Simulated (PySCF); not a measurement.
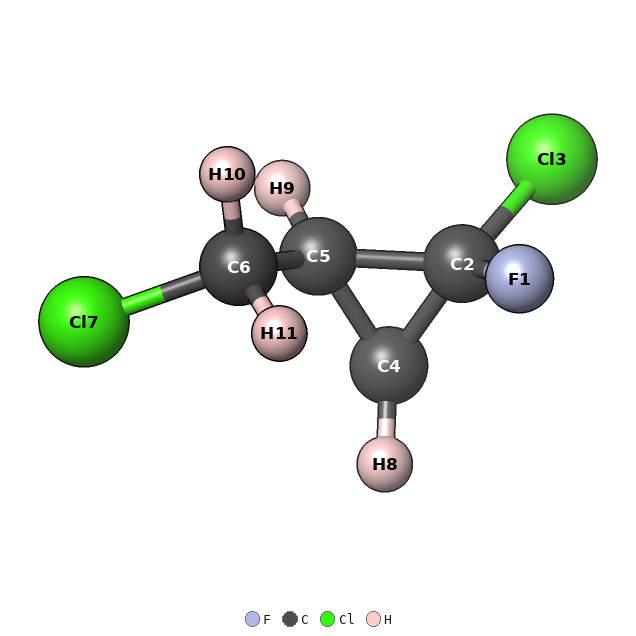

Charge 0, doublet. Computed geometry: GFN2-xTB optimisation. No frequency run is at hand to confirm it as a minimum. Computed with UKS B3LYP, pcH-1 on C Cl F H, non-relativistic (PySCF 2.14.0). Fermi-contact and spin-dipolar terms alone, no spin-orbit part.

Which nucleus has the largest dipolar (anisotropic) hyperfine coupling?

13C at C4: principal values −74.9, −71.9, 146.8 MHz.

List the isotropic and dipolar parts for the nuclei with the largest dipolar parts, one of each equivalent set.

```
atom  isotope  a_iso (MHz)   dipolar part (MHz)
  C4      13C        248.2  −74.9, −71.9, 146.8
  F1      19F         50.7  −65.0, −53.3, 118.3
  H8       1H        −36.7    −33.8, −3.8, 37.7
 Cl3     35Cl          8.9    −10.0, −8.4, 18.3
  H9       1H        109.7     −7.0, −3.3, 10.3
  C2      13C        −23.7       −9.1, 0.3, 8.7
  C6      13C         31.0      −4.1, −4.0, 8.0
 H11       1H         −3.1      −4.4, −1.8, 6.2
```

The PySCF run behind this (11 atoms in its input) took 69 s (wall time) on one thread of Arm Neoverse V2, with a peak memory of 0.9 GiB. The host was shared with other jobs, which can slow a run.
